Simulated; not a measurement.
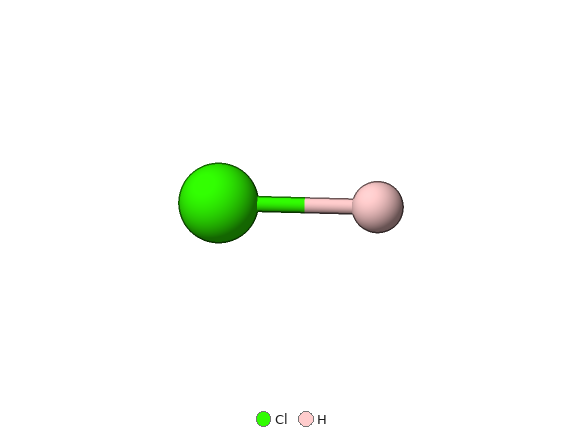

Harmonic vibrations computed with RKS PBE0-D4/def2-TZVP at a stationary point of the same level.

**Minimum or transition state?**

A minimum: no imaginary frequency, and the lowest mode lies at 2997 cm⁻¹.

**How many vibrational modes are there, and where do they lie?**

1 modes: 2997 cm⁻¹.

The PBE0-D4/def2-TZVP vibrational analysis behind this (2 atoms in its input) needed 1.2 s of wall time on 4 threads of Arm Neoverse V1. The host was shared, and the program was a development build.
